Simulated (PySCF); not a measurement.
# Cl₂F−, cut into parts across a bond: interaction energy, part 2 of 4

PySCF 2.14.0. Atoms count from 0, parts from 1. The steps go on from the part before.

## Step 4: Coupled-cluster interaction energy: CCSD(T) and MP2, 2.40 Å

Job settings and geometry (Å):

```
{"job": {"kind": "intercc", "basis": "aug-cc-pVDZ", "basis_mid": "aug-cc-pVTZ", "basis_large": "aug-cc-pVQZ"}, "charge": -1, "multiplicity": 1, "parts": [{"atoms": "0-1", "charge": 0, "multiplicity": 1}, {"atoms": "2-2", "charge": -1, "multiplicity": 1}]}
Cl     0.938351    -0.387657    -0.394851
F      0.083968    -1.140743     1.079309
Cl     2.036479     0.580501    -2.290086
```

Level: CCSD(T)/aug-cc-pVDZ and MP2/aug-cc-pVTZ, aug-cc-pVQZ counterpoise interaction energy, frozen core, gas phase.

What it wrote:

```text
part 1, own basis, geometry of the cluster: E = -558.8715842191 (as before)

part 2, own basis, geometry of the cluster: E = -459.5737370343 (as before)

part 1, own basis, relaxed alone: E = -558.9045097617 (as before)

part 2, own basis, relaxed alone: E = -459.5737370343 (as before)

cluster
final grid: 4336 points
cycle   1  E = -1018.4767457282  dE = -6.883e-02  |g| = 1.574e-01  |ddm| = 9.212e-01
cycle   2  E = -1018.4902381795  dE = -1.349e-02  |g| = 8.250e-02  |ddm| = 3.316e-01
cycle   3  E = -1018.4939681972  dE = -3.730e-03  |g| = 5.846e-02  |ddm| = 1.724e-01
cycle   4  E = -1018.4963972234  dE = -2.429e-03  |g| = 1.380e-02  |ddm| = 1.854e-01
cycle   5  E = -1018.4965959541  dE = -1.987e-04  |g| = 4.037e-03  |ddm| = 5.955e-02
cycle   6  E = -1018.4966049936  dE = -9.039e-06  |g| = 1.292e-03  |ddm| = 1.064e-02
cycle   7  E = -1018.4966058356  dE = -8.420e-07  |g| = 3.540e-04  |ddm| = 3.370e-03
cycle   8  E = -1018.4966059116  dE = -7.595e-08  |g| = 1.007e-04  |ddm| = 1.074e-03
cycle   9  E = -1018.4966059219  dE = -1.033e-08  |g| = 3.372e-05  |ddm| = 3.802e-04
cycle  10  E = -1018.4966059227  dE = -7.758e-10  |g| = 6.046e-06  |ddm| = 1.104e-04
converged SCF energy = -1018.4966059227

part 1 in the basis of the cluster
final grid: 4336 points
cycle   1  E = -558.8716929286  dE = -1.036e-04  |g| = 1.776e-03  |ddm| = 1.252e-01
cycle   2  E = -558.8716940637  dE = -1.135e-06  |g| = 2.221e-04  |ddm| = 1.311e-02
cycle   3  E = -558.8716940855  dE = -2.180e-08  |g| = 5.159e-05  |ddm| = 1.950e-03
cycle   4  E = -558.8716940859  dE = -4.019e-10  |g| = 2.338e-05  |ddm| = 9.275e-05
converged SCF energy = -558.8716940859

part 2 in the basis of the cluster
final grid: 4336 points
cycle   1  E = -459.5735094923  dE = -2.719e-05  |g| = 1.263e-03  |ddm| = 5.277e-02
cycle   2  E = -459.5735100590  dE = -5.667e-07  |g| = 2.720e-04  |ddm| = 6.677e-03
cycle   3  E = -459.5735101031  dE = -4.408e-08  |g| = 1.276e-04  |ddm| = 1.095e-03
cycle   4  E = -459.5735101083  dE = -5.206e-09  |g| = 1.662e-05  |ddm| = 3.938e-04
cycle   5  E = -459.5735101086  dE = -2.630e-10  |g| = 1.365e-06  |ddm| = 1.352e-04
converged SCF energy = -459.5735101086

Interaction energy (kcal/mol)
  counterpoise      -42.410
  uncorrected       -43.303
  dispersion part     0.000
  deformation        11.222
  binding           -31.189

Decomposition of the uncorrected value (kcal/mol)
  electrostatic     -54.886
  Pauli              78.199
  orbital           -55.651
  dispersion          0.000
  correlation       -10.965

Charge of each part in the cluster: -0.253 -0.747
part 1, own basis, geometry of the cluster: E = -558.8825564748 (as before)

part 2, own basis, geometry of the cluster: E = -459.5765936161 (as before)

part 1, own basis, relaxed alone: E = -558.9162976289 (as before)

part 2, own basis, relaxed alone: E = -459.5765936161 (as before)

cluster
final grid: 4336 points
cycle   1  E = -1018.4908099138  dE = -6.905e-02  |g| = 1.601e-01  |ddm| = 8.423e-01
cycle   2  E = -1018.5043969211  dE = -1.359e-02  |g| = 8.332e-02  |ddm| = 3.377e-01
cycle   3  E = -1018.5081596959  dE = -3.763e-03  |g| = 5.909e-02  |ddm| = 1.686e-01
cycle   4  E = -1018.5105921496  dE = -2.432e-03  |g| = 1.475e-02  |ddm| = 1.804e-01
cycle   5  E = -1018.5108242104  dE = -2.321e-04  |g| = 4.197e-03  |ddm| = 6.871e-02
cycle   6  E = -1018.5108345162  dE = -1.031e-05  |g| = 1.401e-03  |ddm| = 1.276e-02
cycle   7  E = -1018.5108354533  dE = -9.371e-07  |g| = 3.665e-04  |ddm| = 4.137e-03
cycle   8  E = -1018.5108355291  dE = -7.578e-08  |g| = 1.031e-04  |ddm| = 1.254e-03
cycle   9  E = -1018.5108355397  dE = -1.060e-08  |g| = 3.488e-05  |ddm| = 4.267e-04
cycle  10  E = -1018.5108355405  dE = -8.624e-10  |g| = 7.010e-06  |ddm| = 1.327e-04
converged SCF energy = -1018.5108355405

part 1 in the basis of the cluster
final grid: 4336 points
cycle   1  E = -558.8826087474  dE = -4.772e-05  |g| = 1.156e-03  |ddm| = 1.392e-01
cycle   2  E = -558.8826091496  dE = -4.022e-07  |g| = 1.293e-04  |ddm| = 1.120e-02
cycle   3  E = -558.8826091563  dE = -6.671e-09  |g| = 1.533e-05  |ddm| = 1.461e-03
cycle   4  E = -558.8826091563  dE = -5.161e-11  |g| = 9.605e-06  |ddm| = 7.266e-05
converged SCF energy = -558.8826091563

part 2 in the basis of the cluster
final grid: 4336 points
cycle   1  E = -459.5763603870  dE = -8.222e-06  |g| = 9.692e-04  |ddm| = 6.581e-02
cycle   2  E = -459.5763608273  dE = -4.403e-07  |g| = 2.761e-04  |ddm| = 8.462e-03
cycle   3  E = -459.5763608738  dE = -4.650e-08  |g| = 1.143e-04  |ddm| = 1.395e-03
cycle   4  E = -459.5763608811  dE = -7.347e-09  |g| = 9.157e-06  |ddm| = 5.877e-04
cycle   5  E = -459.5763608812  dE = -8.686e-11  |g| = 8.764e-07  |ddm| = 1.868e-04
converged SCF energy = -459.5763608812

Interaction energy (kcal/mol)
  counterpoise      -43.884
  uncorrected       -44.383
  dispersion part     0.000
  deformation        12.230
  binding           -31.654

Decomposition of the uncorrected value (kcal/mol)
  electrostatic     -54.302
  Pauli              77.614
  orbital           -55.893
  dispersion          0.000
  correlation       -11.802

Charge of each part in the cluster: -0.253 -0.747
part 1 in the basis of the cluster: E(HF) = -558.833772150  E2 = -0.373668233  E(CCSD corr) = -0.388747380  (T) = -0.013407562
part 2 in the basis of the cluster: E(HF) = -459.563725600  E2 = -0.160656646  E(CCSD corr) = -0.172199243  (T) = -0.004407840
cluster: E(HF) = -1018.446912788  E2 = -0.545143964  E(CCSD corr) = -0.563197914  (T) = -0.020518796

Counterpoise interaction energy (kcal/mol)
  hf_small                 -31.008
  mp2_small                -37.797
  ccsd_small               -32.421
  ccsdt_small              -34.117
  hf_large                 -32.546
  mp2_large                -43.884
  hf_middle                -32.255
  mp2_middle               -42.410
  scs_mp2_large            -39.814
  mp2_limit                -44.747
  ccsdt_less_mp2             3.680
  ccsdt_limit_estimate     -41.067
  bsse_mp2_large             0.499
```

It took 46 s on 1 thread of Arm Neoverse N1, shared host; peak memory 0.52 GiB.

Contacts at this geometry (a selection, picked against the atoms' radii; other short pairs can be missing):

```tsv
atoms	distance (Å)	kind (by distance and angle)	angle (°)
Cl0···Cl2	2.40	halogen bond	180
```

Differences are taken before rounding.

```tsv
method	interaction energy (kcal/mol)	from CCSD(T), limit estimate (kcal/mol)
HF/aug-cc-pVDZ	-31.01	+10.06
MP2/aug-cc-pVDZ	-37.80	+3.27
CCSD/aug-cc-pVDZ	-32.42	+8.65
CCSD(T)/aug-cc-pVDZ	-34.12	+6.95
HF/aug-cc-pVQZ	-32.55	+8.52
MP2/aug-cc-pVQZ	-43.88	-2.82
SCS-MP2/aug-cc-pVQZ	-39.81	+1.25
MP2, extrapolated	-44.75	-3.68
CCSD(T), limit estimate	-41.07	0
```

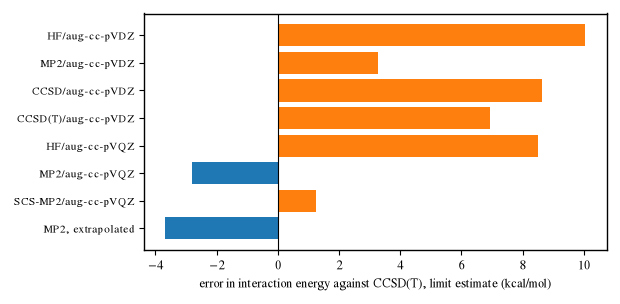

How far each level lands from CCSD(T), limit estimate.

These energies keep the parts at their geometry in the cluster; deforming them to it costs 12.23 kcal/mol (MP2).

## Step 5: Coupled-cluster interaction energy: CCSD(T) and MP2, 2.51 Å

Settings changed since step 4:

```diff
@@ -3,2 +3,2 @@
 F      0.083968    -1.140743     1.079309
-Cl     2.036479     0.580501    -2.290086
+Cl     2.088771     0.626604    -2.380336
```

With the program's defaults for keys left out, this is: CCSD(T)/aug-cc-pVDZ and MP2/aug-cc-pVTZ, aug-cc-pVQZ counterpoise interaction energy, frozen core, gas phase.

What it wrote:

```text
part 1, own basis, geometry of the cluster: E = -558.8715842191 (as before)

part 2, own basis, geometry of the cluster: E = -459.5737370343 (as before)

part 1, own basis, relaxed alone: E = -558.9045097617 (as before)

part 2, own basis, relaxed alone: E = -459.5737370343 (as before)

cluster
final grid: 4336 points
cycle   1  E = -1018.4790261440  dE = -5.232e-02  |g| = 1.400e-01  |ddm| = 7.878e-01
cycle   2  E = -1018.4894948197  dE = -1.047e-02  |g| = 7.531e-02  |ddm| = 2.912e-01
cycle   3  E = -1018.4924214500  dE = -2.927e-03  |g| = 5.105e-02  |ddm| = 1.495e-01
cycle   4  E = -1018.4943652488  dE = -1.944e-03  |g| = 1.251e-02  |ddm| = 1.661e-01
cycle   5  E = -1018.4945273882  dE = -1.621e-04  |g| = 3.513e-03  |ddm| = 5.418e-02
cycle   6  E = -1018.4945343217  dE = -6.934e-06  |g| = 1.149e-03  |ddm| = 9.197e-03
cycle   7  E = -1018.4945350172  dE = -6.955e-07  |g| = 3.408e-04  |ddm| = 3.001e-03
cycle   8  E = -1018.4945350889  dE = -7.165e-08  |g| = 9.240e-05  |ddm| = 1.008e-03
cycle   9  E = -1018.4945350979  dE = -9.049e-09  |g| = 3.159e-05  |ddm| = 3.498e-04
cycle  10  E = -1018.4945350985  dE = -6.200e-10  |g| = 6.109e-06  |ddm| = 9.889e-05
converged SCF energy = -1018.4945350985

part 1 in the basis of the cluster
final grid: 4336 points
cycle   1  E = -558.8716795342  dE = -9.097e-05  |g| = 1.645e-03  |ddm| = 1.166e-01
cycle   2  E = -558.8716805486  dE = -1.014e-06  |g| = 2.091e-04  |ddm| = 1.271e-02
cycle   3  E = -558.8716805684  dE = -1.983e-08  |g| = 4.532e-05  |ddm| = 1.905e-03
cycle   4  E = -558.8716805688  dE = -3.259e-10  |g| = 2.309e-05  |ddm| = 8.558e-05
converged SCF energy = -558.8716805688

part 2 in the basis of the cluster
final grid: 4336 points
cycle   1  E = -459.5735094216  dE = -2.547e-05  |g| = 1.236e-03  |ddm| = 4.409e-02
cycle   2  E = -459.5735099779  dE = -5.563e-07  |g| = 2.698e-04  |ddm| = 5.789e-03
cycle   3  E = -459.5735100219  dE = -4.392e-08  |g| = 1.263e-04  |ddm| = 1.004e-03
cycle   4  E = -459.5735100271  dE = -5.257e-09  |g| = 1.620e-05  |ddm| = 3.937e-04
cycle   5  E = -459.5735100274  dE = -2.502e-10  |g| = 1.176e-06  |ddm| = 1.223e-04
converged SCF energy = -459.5735100274

Interaction energy (kcal/mol)
  counterpoise      -40.283
  uncorrected       -41.012
  dispersion part     0.000
  deformation        11.222
  binding           -29.061

Decomposition of the uncorrected value (kcal/mol)
  electrostatic     -44.065
  Pauli              55.591
  orbital           -42.564
  dispersion          0.000
  correlation        -9.974

Charge of each part in the cluster: -0.219 -0.781
part 1, own basis, geometry of the cluster: E = -558.8825564748 (as before)

part 2, own basis, geometry of the cluster: E = -459.5765936161 (as before)

part 1, own basis, relaxed alone: E = -558.9162976289 (as before)

part 2, own basis, relaxed alone: E = -459.5765936161 (as before)

cluster
final grid: 4336 points
cycle   1  E = -1018.4930082910  dE = -5.260e-02  |g| = 1.427e-01  |ddm| = 7.135e-01
cycle   2  E = -1018.5035673403  dE = -1.056e-02  |g| = 7.613e-02  |ddm| = 2.993e-01
cycle   3  E = -1018.5065237514  dE = -2.956e-03  |g| = 5.171e-02  |ddm| = 1.474e-01
cycle   4  E = -1018.5084672622  dE = -1.944e-03  |g| = 1.343e-02  |ddm| = 1.601e-01
cycle   5  E = -1018.5086593936  dE = -1.921e-04  |g| = 3.648e-03  |ddm| = 6.322e-02
cycle   6  E = -1018.5086672496  dE = -7.856e-06  |g| = 1.238e-03  |ddm| = 1.102e-02
cycle   7  E = -1018.5086680142  dE = -7.646e-07  |g| = 3.511e-04  |ddm| = 3.730e-03
cycle   8  E = -1018.5086680858  dE = -7.160e-08  |g| = 9.558e-05  |ddm| = 1.192e-03
cycle   9  E = -1018.5086680953  dE = -9.485e-09  |g| = 3.249e-05  |ddm| = 3.909e-04
cycle  10  E = -1018.5086680960  dE = -6.871e-10  |g| = 6.567e-06  |ddm| = 1.216e-04
converged SCF energy = -1018.5086680960

part 1 in the basis of the cluster
final grid: 4336 points
cycle   1  E = -558.8826030529  dE = -4.272e-05  |g| = 1.086e-03  |ddm| = 1.217e-01
cycle   2  E = -558.8826034168  dE = -3.639e-07  |g| = 1.217e-04  |ddm| = 1.031e-02
cycle   3  E = -558.8826034228  dE = -6.000e-09  |g| = 1.550e-05  |ddm| = 1.382e-03
cycle   4  E = -558.8826034228  dE = -4.741e-11  |g| = 1.022e-05  |ddm| = 6.637e-05
converged SCF energy = -558.8826034228

part 2 in the basis of the cluster
final grid: 4336 points
cycle   1  E = -459.5763614981  dE = -8.003e-06  |g| = 9.618e-04  |ddm| = 5.604e-02
cycle   2  E = -459.5763619355  dE = -4.373e-07  |g| = 2.751e-04  |ddm| = 7.431e-03
cycle   3  E = -459.5763619819  dE = -4.638e-08  |g| = 1.137e-04  |ddm| = 1.336e-03
cycle   4  E = -459.5763619892  dE = -7.364e-09  |g| = 8.824e-06  |ddm| = 5.757e-04
cycle   5  E = -459.5763619893  dE = -8.129e-11  |g| = 8.467e-07  |ddm| = 1.591e-04
converged SCF energy = -459.5763619893

Interaction energy (kcal/mol)
  counterpoise      -41.459
  uncorrected       -41.868
  dispersion part     0.000
  deformation        12.230
  binding           -29.229

Decomposition of the uncorrected value (kcal/mol)
  electrostatic     -43.615
  Pauli              55.229
  orbital           -42.835
  dispersion          0.000
  correlation       -10.647

Charge of each part in the cluster: -0.219 -0.781
part 1 in the basis of the cluster: E(HF) = -558.833758129  E2 = -0.373554638  E(CCSD corr) = -0.388621381  (T) = -0.013391656
part 2 in the basis of the cluster: E(HF) = -459.563718510  E2 = -0.160409385  E(CCSD corr) = -0.171921253  (T) = -0.004366592
cluster: E(HF) = -1018.445707260  E2 = -0.544447372  E(CCSD corr) = -0.563355103  (T) = -0.020657912

Counterpoise interaction energy (kcal/mol)
  hf_small                 -30.265
  mp2_small                -36.844
  ccsd_small               -32.030
  ccsdt_small              -33.850
  hf_large                 -31.189
  mp2_large                -41.459
  hf_middle                -30.964
  mp2_middle               -40.283
  scs_mp2_large            -37.888
  mp2_limit                -42.153
  ccsdt_less_mp2             2.994
  ccsdt_limit_estimate     -39.159
  bsse_mp2_large             0.409
```

Wall time 46 s (1 thread of Arm Neoverse N1, shared host); peak memory 0.52 GiB.

Contacts at this geometry (a selection, picked against the atoms' radii; other short pairs can be missing):

```tsv
atoms	distance (Å)	kind (by distance and angle)	angle (°)
Cl0···Cl2	2.51	halogen bond	180
```

```tsv
method	interaction energy (kcal/mol)	from CCSD(T), limit estimate (kcal/mol)
HF/aug-cc-pVDZ	-30.27	+8.89
MP2/aug-cc-pVDZ	-36.84	+2.32
CCSD/aug-cc-pVDZ	-32.03	+7.13
CCSD(T)/aug-cc-pVDZ	-33.85	+5.31
HF/aug-cc-pVQZ	-31.19	+7.97
MP2/aug-cc-pVQZ	-41.46	-2.30
SCS-MP2/aug-cc-pVQZ	-37.89	+1.27
MP2, extrapolated	-42.15	-2.99
CCSD(T), limit estimate	-39.16	0
```

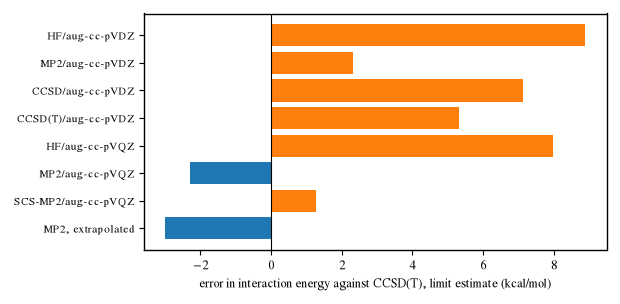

How far each level lands from CCSD(T), limit estimate.

These energies keep the parts at their geometry in the cluster; deforming them to it costs 12.23 kcal/mol (MP2).

## Step 6: Coupled-cluster interaction energy: CCSD(T) and MP2, 2.17 Å

Settings changed since step 5:

```diff
@@ -3,2 +3,2 @@
 F      0.083968    -1.140743     1.079309
-Cl     2.088771     0.626604    -2.380336
+Cl     1.931895     0.488295    -2.109588
```

With the program's defaults for keys left out, this is: CCSD(T)/aug-cc-pVDZ and MP2/aug-cc-pVTZ, aug-cc-pVQZ counterpoise interaction energy, frozen core, gas phase.

What it wrote:

```text
part 1, own basis, geometry of the cluster: E = -558.8715842191 (as before)

part 2, own basis, geometry of the cluster: E = -459.5737370343 (as before)

part 1, own basis, relaxed alone: E = -558.9045097617 (as before)

part 2, own basis, relaxed alone: E = -459.5737370343 (as before)

cluster
final grid: 4336 points
cycle   1  E = -1018.4615620309  dE = -1.219e-01  |g| = 2.025e-01  |ddm| = 1.295e+00
cycle   2  E = -1018.4841919977  dE = -2.263e-02  |g| = 1.011e-01  |ddm| = 4.467e-01
cycle   3  E = -1018.4903187990  dE = -6.127e-03  |g| = 7.477e-02  |ddm| = 2.322e-01
cycle   4  E = -1018.4939496107  dE = -3.631e-03  |g| = 1.710e-02  |ddm| = 2.261e-01
cycle   5  E = -1018.4942418535  dE = -2.922e-04  |g| = 5.520e-03  |ddm| = 6.984e-02
cycle   6  E = -1018.4942594720  dE = -1.762e-05  |g| = 1.581e-03  |ddm| = 1.541e-02
cycle   7  E = -1018.4942606326  dE = -1.161e-06  |g| = 3.662e-04  |ddm| = 4.098e-03
cycle   8  E = -1018.4942607098  dE = -7.711e-08  |g| = 1.104e-04  |ddm| = 1.207e-03
cycle   9  E = -1018.4942607209  dE = -1.113e-08  |g| = 4.039e-05  |ddm| = 4.514e-04
cycle  10  E = -1018.4942607219  dE = -1.050e-09  |g| = 1.257e-05  |ddm| = 1.122e-04
cycle  11  E = -1018.4942607220  dE = -8.276e-11  |g| = 2.830e-06  |ddm| = 3.327e-05
converged SCF energy = -1018.4942607220

part 1 in the basis of the cluster
final grid: 4336 points
cycle   1  E = -558.8717399842  dE = -1.487e-04  |g| = 2.154e-03  |ddm| = 1.497e-01
cycle   2  E = -558.8717414714  dE = -1.487e-06  |g| = 2.594e-04  |ddm| = 1.412e-02
cycle   3  E = -558.8717414991  dE = -2.760e-08  |g| = 6.721e-05  |ddm| = 2.028e-03
cycle   4  E = -558.8717414997  dE = -6.436e-10  |g| = 2.526e-05  |ddm| = 1.116e-04
converged SCF energy = -558.8717414997

part 2 in the basis of the cluster
final grid: 4336 points
cycle   1  E = -459.5735127984  dE = -3.352e-05  |g| = 1.315e-03  |ddm| = 7.587e-02
cycle   2  E = -459.5735133871  dE = -5.887e-07  |g| = 2.733e-04  |ddm| = 9.278e-03
cycle   3  E = -459.5735134318  dE = -4.467e-08  |g| = 1.292e-04  |ddm| = 1.470e-03
cycle   4  E = -459.5735134369  dE = -5.166e-09  |g| = 1.784e-05  |ddm| = 4.414e-04
cycle   5  E = -459.5735134372  dE = -3.158e-10  |g| = 1.948e-06  |ddm| = 1.848e-04
converged SCF energy = -459.5735134372

Interaction energy (kcal/mol)
  counterpoise      -41.400
  uncorrected       -42.740
  dispersion part     0.000
  deformation        11.222
  binding           -30.178

Decomposition of the uncorrected value (kcal/mol)
  electrostatic     -88.636
  Pauli             154.781
  orbital           -97.012
  dispersion          0.000
  correlation       -11.873

Charge of each part in the cluster: -0.326 -0.674
part 1, own basis, geometry of the cluster: E = -558.8825564748 (as before)

part 2, own basis, geometry of the cluster: E = -459.5765936161 (as before)

part 1, own basis, relaxed alone: E = -558.9162976289 (as before)

part 2, own basis, relaxed alone: E = -459.5765936161 (as before)

cluster
final grid: 4336 points
cycle   1  E = -1018.4759587936  dE = -1.220e-01  |g| = 2.052e-01  |ddm| = 1.196e+00
cycle   2  E = -1018.4987140848  dE = -2.276e-02  |g| = 1.020e-01  |ddm| = 4.394e-01
cycle   3  E = -1018.5048863803  dE = -6.172e-03  |g| = 7.520e-02  |ddm| = 2.240e-01
cycle   4  E = -1018.5085292516  dE = -3.643e-03  |g| = 1.821e-02  |ddm| = 2.237e-01
cycle   5  E = -1018.5088630956  dE = -3.338e-04  |g| = 5.836e-03  |ddm| = 7.862e-02
cycle   6  E = -1018.5088835452  dE = -2.045e-05  |g| = 1.715e-03  |ddm| = 1.792e-02
cycle   7  E = -1018.5088848664  dE = -1.321e-06  |g| = 3.839e-04  |ddm| = 4.994e-03
cycle   8  E = -1018.5088849427  dE = -7.629e-08  |g| = 1.116e-04  |ddm| = 1.301e-03
cycle   9  E = -1018.5088849537  dE = -1.096e-08  |g| = 4.252e-05  |ddm| = 4.870e-04
cycle  10  E = -1018.5088849548  dE = -1.158e-09  |g| = 1.437e-05  |ddm| = 1.378e-04
cycle  11  E = -1018.5088849550  dE = -1.155e-10  |g| = 3.158e-06  |ddm| = 4.666e-05
converged SCF energy = -1018.5088849550

part 1 in the basis of the cluster
final grid: 4336 points
cycle   1  E = -558.8826217726  dE = -5.894e-05  |g| = 1.312e-03  |ddm| = 1.794e-01
cycle   2  E = -558.8826222642  dE = -4.916e-07  |g| = 1.459e-04  |ddm| = 1.405e-02
cycle   3  E = -558.8826222725  dE = -8.267e-09  |g| = 1.537e-05  |ddm| = 1.751e-03
cycle   4  E = -558.8826222726  dE = -6.503e-11  |g| = 7.739e-06  |ddm| = 8.868e-05
converged SCF energy = -558.8826222726

part 2 in the basis of the cluster
final grid: 4336 points
cycle   1  E = -459.5763589491  dE = -9.149e-06  |g| = 9.813e-04  |ddm| = 9.036e-02
cycle   2  E = -459.5763593941  dE = -4.449e-07  |g| = 2.776e-04  |ddm| = 1.020e-02
cycle   3  E = -459.5763594407  dE = -4.667e-08  |g| = 1.151e-04  |ddm| = 1.501e-03
cycle   4  E = -459.5763594480  dE = -7.325e-09  |g| = 9.718e-06  |ddm| = 6.616e-04
cycle   5  E = -459.5763594481  dE = -1.018e-10  |g| = 9.564e-07  |ddm| = 2.397e-04
converged SCF energy = -459.5763594481

Interaction energy (kcal/mol)
  counterpoise      -43.801
  uncorrected       -44.534
  dispersion part     0.000
  deformation        12.230
  binding           -31.571

Decomposition of the uncorrected value (kcal/mol)
  electrostatic     -87.993
  Pauli             153.852
  orbital           -97.217
  dispersion          0.000
  correlation       -13.176

Charge of each part in the cluster: -0.326 -0.674
part 1 in the basis of the cluster: E(HF) = -558.833810761  E2 = -0.373961423  E(CCSD corr) = -0.389072879  (T) = -0.013449586
part 2 in the basis of the cluster: E(HF) = -459.563752795  E2 = -0.161257563  E(CCSD corr) = -0.172867340  (T) = -0.004504282
cluster: E(HF) = -1018.441872058  E2 = -0.544401329  E(CCSD corr) = -0.561221184  (T) = -0.019644437

Counterpoise interaction energy (kcal/mol)
  hf_small                 -27.804
  mp2_small                -33.566
  ccsd_small               -27.353
  ccsdt_small              -28.414
  hf_large                 -31.315
  mp2_large                -43.801
  hf_middle                -30.752
  mp2_middle               -41.400
  scs_mp2_large            -38.657
  mp2_limit                -45.143
  ccsdt_less_mp2             5.152
  ccsdt_limit_estimate     -39.991
  bsse_mp2_large             0.732
```

Wall time 46 s (1 thread of Arm Neoverse N1, shared host); peak memory 0.52 GiB.

Contacts at this geometry (a selection, picked against the atoms' radii; other short pairs can be missing):

```tsv
atoms	distance (Å)	kind (by distance and angle)	angle (°)
Cl0···Cl2	2.17	bonding distance	–
```

```tsv
method	interaction energy (kcal/mol)	from CCSD(T), limit estimate (kcal/mol)
HF/aug-cc-pVDZ	-27.80	+12.19
MP2/aug-cc-pVDZ	-33.57	+6.42
CCSD/aug-cc-pVDZ	-27.35	+12.64
CCSD(T)/aug-cc-pVDZ	-28.41	+11.58
HF/aug-cc-pVQZ	-31.31	+8.68
MP2/aug-cc-pVQZ	-43.80	-3.81
SCS-MP2/aug-cc-pVQZ	-38.66	+1.33
MP2, extrapolated	-45.14	-5.15
CCSD(T), limit estimate	-39.99	0
```

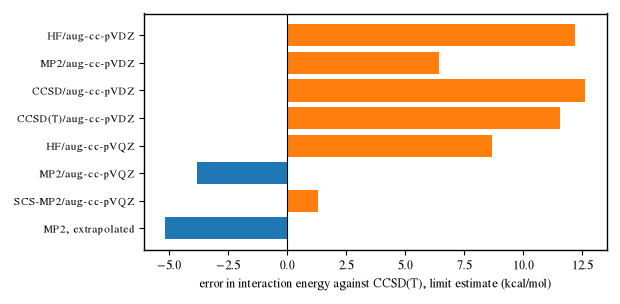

How far each level lands from CCSD(T), limit estimate.

These energies keep the parts at their geometry in the cluster; deforming them to it costs 12.23 kcal/mol (MP2).

At this geometry Cl0 and Cl2 of different parts are bonded (2.17 Å), so this energy is that of a chemical bond rather than of a weak contact.

[end of part 2 of 4]
